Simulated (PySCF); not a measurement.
**Excited-state calculation, with input and output: C3H4F2OS**

C3H4F2OS, SMILES FC(F)O[C@@H]1CS1, computed with TDDFT HSE06/def2-SVPD, vertical, gas phase, core orbitals frozen in the response (PySCF 2.14.0).

The geometry comes from this level: GFN2-xTB. It belongs to a series of runs on one base structure; here: HSE06/def2-SVPD; 6 states.

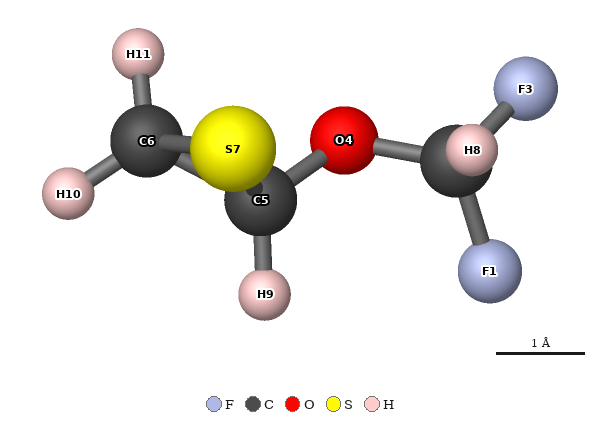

Figure 1. The structure as given in the input (ball-and-stick view, seen at a tilt; atoms are numbered from 1 in the order of the input). Bond lengths as drawn: C–C 1.48 Å, C–F 1.33 to 1.36 Å, C–H 1.08 to 1.11 Å, C–O 1.36 to 1.39 Å and C–S 1.80 to 1.81 Å.

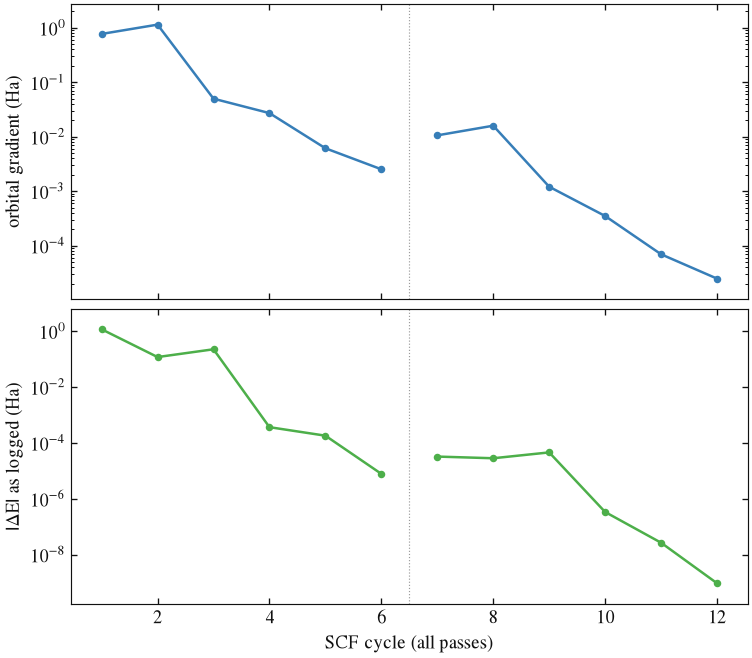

Figure 2. Convergence of the self-consistent field: orbital gradient and size of the energy change against the SCF cycle. The dotted line marks the change from a coarse to the final integration grid. The first 6 cycles use a coarse grid, the final grid takes over at cycle 7, and the field converges after 12 cycles in all.

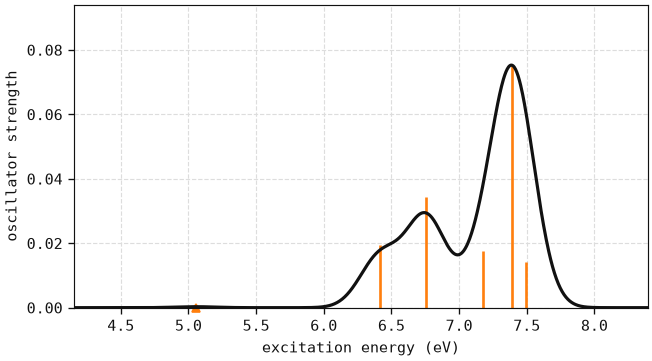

Figure 3. Computed excitations as sticks (degenerate states added up, dark ones marked on the axis), with a Gaussian envelope of 0.35 eV full width at half maximum, scaled to the tallest. Of the 6 states the lowest lies at 5.05 eV (f = 0.000); the strongest line is at 7.39 eV, or 168 nm (f = 0.075).

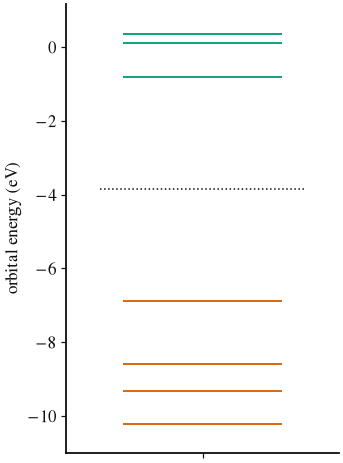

Figure 4. Orbital energies near the frontier; the dotted line parts filled from empty levels, and levels within 0.02 eV of each other stand side by side. Highest filled −6.88 eV, lowest empty −0.80 eV, 6.08 eV apart.

The input and output of the run follow.

Input file
```
{"job": {"kind": "uv", "xc": "HSE06", "basis": "def2-SVPD", "nstates": 6, "ntriplets": 0, "tda": false}, "charge": 0, "multiplicity": 1}
F      2.438064    -0.042890    -0.573986
C      1.594483     0.133043     0.473910
F      2.204989     0.961084     1.320692
O      0.431562     0.712515     0.075453
C     -0.392469    -0.101619    -0.688272
C     -1.848253     0.119835    -0.557029
S     -1.272216    -1.424462     0.170931
H      1.456089    -0.854277     0.957626
H      0.029972    -0.387279    -1.649174
H     -2.468379     0.020885    -1.436990
H     -2.168417     0.865835     0.156894
```

The first line tells a small driver script what to run in PySCF; the rest is the geometry in Å.

Run as:
```bash
OMP_NUM_THREADS=1 python <driver script> task.json out
```

The program's output
```
coarse grid: 10624 points
cycle   1  E = -788.7225148878  dE =  1.162e+00  |g| = 7.707e-01  |ddm| = 4.983e+00
cycle   2  E = -788.6049747660  dE =  1.175e-01  |g| = 1.142e+00  |ddm| = 1.775e+00
cycle   3  E = -788.8281362220  dE = -2.232e-01  |g| = 4.985e-02  |ddm| = 1.083e+00
cycle   4  E = -788.8284992303  dE = -3.630e-04  |g| = 2.709e-02  |ddm| = 1.219e-01
cycle   5  E = -788.8286792281  dE = -1.800e-04  |g| = 6.121e-03  |ddm| = 5.081e-02
cycle   6  E = -788.8286869561  dE = -7.728e-06  |g| = 2.518e-03  |ddm| = 9.768e-03
final grid: 101280 points
cycle   7  E = -788.9245989785  dE = -3.213e-05  |g| = 1.057e-02  |ddm| = 8.347e-02
cycle   8  E = -788.9245709891  dE =  2.799e-05  |g| = 1.590e-02  |ddm| = 2.264e-02
cycle   9  E = -788.9246163390  dE = -4.535e-05  |g| = 1.203e-03  |ddm| = 1.623e-02
cycle  10  E = -788.9246166722  dE = -3.332e-07  |g| = 3.490e-04  |ddm| = 2.707e-03
cycle  11  E = -788.9246166986  dE = -2.642e-08  |g| = 6.915e-05  |ddm| = 4.794e-04
cycle  12  E = -788.9246166996  dE = -9.354e-10  |g| = 2.470e-05  |ddm| = 1.441e-04
converged SCF energy = -788.9246166996

Static polarisability (au): isotropic 61.269, principal 52.613 61.497 69.697

Singlet excitations
state   eV       nm        f      main configurations
  1   5.0525    245.4   0.00037   H->L 0.99
  2   6.4172    193.2   0.01946   H->L+1 0.95
  3   6.7553    183.5   0.03430   H->L+2 0.95
  4   7.1751    172.8   0.01768   H->L+3 0.92
  5   7.3887    167.8   0.07529   H-1->L 0.81
  6   7.4972    165.4   0.01408   H->L+4 0.84
```

Key numbers

| quantity | value |
| --- | --- |
| outcome | converged |
| total energy | −788.924617 hartree |
| HOMO | −6.88 eV |
| LUMO | −0.80 eV |
| dipole moment | 2.19 D |
| mean polarisability | 61.27 a.u. |
| lowest excitation | 5.05 eV |
| hardware | 1 CPU thread, shared host |
| wall time | 72 s |
| peak memory | 0.83 GiB |

Settings noted for this run: HSE06/def2-SVPD; 6 states.
